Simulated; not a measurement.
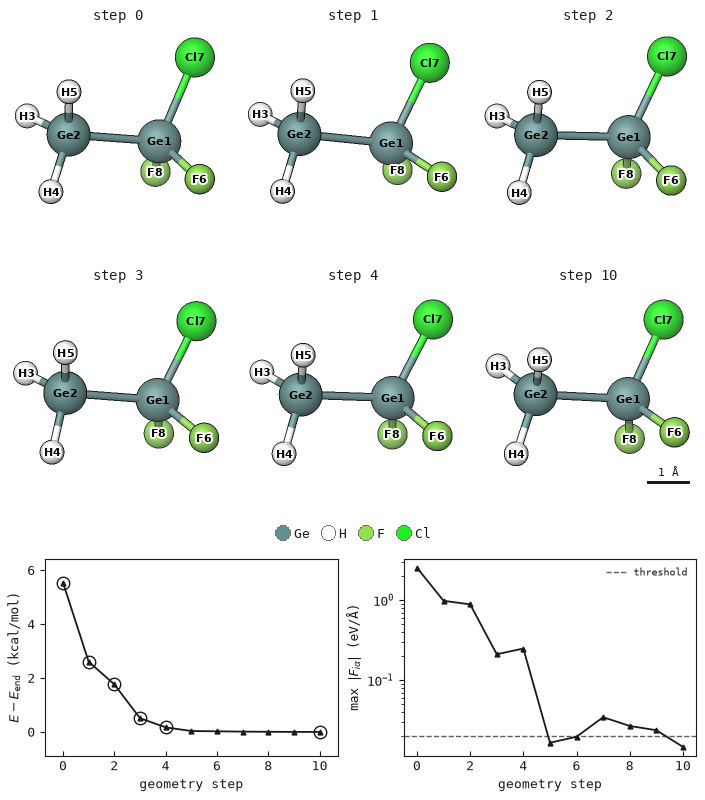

Frames of a relaxation of Ge2H3ClF2, marked on the history of the run. A ball-and-stick model, seen at a tilt.

The run prepares the start of a later molecular dynamics calculation, from a guessed geometry.

Computed with an electronic-structure code, RKS PBE/def2-SVP.

Input
```yaml
crystal:
  periodic: [false, false, false]
  atoms:
    - { symbol: Ge, position_ang: [0.0, 0.0, 0.0] }
    - { symbol: Ge, position_ang: [0.0, 0.0, 2.4] }
    - { symbol: H, position_ang: [-1.3958, -0.4318, 2.9174] }
    - { symbol: H, position_ang: [1.0719, -0.9929, 2.9174] }
    - { symbol: H, position_ang: [0.324, 1.4247, 2.9174] }
    - { symbol: F, position_ang: [1.5842, 0.0, -0.5594] }
    - { symbol: Cl, position_ang: [-1.0456, 1.8115, -0.7393] }
    - { symbol: F, position_ang: [-0.7913, -1.3709, -0.5594] }
basis:
  gaussian: { orbitals: def2-SVP }
hamiltonian:
  xc: pbe
relax:
  f_tol: 0.02
  max_steps: 40
```

Command:
```bash
dft run input.yaml --threads 4 --pin off --max-ram 5120MiB --backend cpu --events-out ev --progress --plain --runs-dir out
```

Question: Describe the path.

Answer: The largest moves after the best rigid fit, 0.26 Å, are those of H4 and H5. Largest moves by element: H 0.26 Å, Cl 0.25 Å, F 0.22 Å, Ge 0.08 Å. Among the contacts that change: Ge1–F6 1.680 → 1.751 Å, Ge1–Cl7 2.218 → 2.164 Å, Ge1–Ge2 2.400 → 2.437 Å, Ge2–H3 1.550 → 1.545 Å. Among the angles between lasting bonds that change: F6–Ge1–F8 109.5° → 104.0°, Ge2–Ge1–Cl7 109.5° → 114.4°, F6–Ge1–Cl7 109.5° → 106.9°. Over 10 geometry steps the energy falls by 5.54 kcal/mol. The largest force component goes from 2.5 to 0.015 eV/Å. The forces were under the threshold at step 5 (counted from 0), but the run went on from there. From step 0 to 1: F atoms move most (0.19 Å), energy −2.93 kcal/mol. From step 1 to 2: F atoms move most (0.18 Å), energy −0.84 kcal/mol. From step 2 to 3: H and Cl atoms move most (0.13 Å), energy −1.25 kcal/mol. From step 3 to 4: H5 moves most (0.09 Å), energy −0.34 kcal/mol. From step 4 to 10: H3 moves most (0.16 Å), energy −0.17 kcal/mol.

| step | E − E(0), kcal/mol | largest force component, eV/Å |
| --- | --- | --- |
| 0 | 0.00 | 2.5388 |
| 1 | -2.93 | 0.9801 |
| 2 | -3.77 | 0.8862 |
| 3 | -5.03 | 0.2108 |
| 4 | -5.37 | 0.2487 |
| 5 | -5.50 | 0.0166 |
| 6 | -5.51 | 0.0197 |
| 7 | -5.53 | 0.0345 |
| 8 | -5.53 | 0.0269 |
| 9 | -5.54 | 0.0238 |
| 10 | -5.54 | 0.0147 |

Run time: the PBE/def2-SVP relaxation behind this (8 atoms in its input) took 15 s on 4 threads of Intel Xeon Platinum 8259CL (Skylake/Cascade Lake), with a peak memory of 0.22 GiB. The host was shared, and the program was a development build.
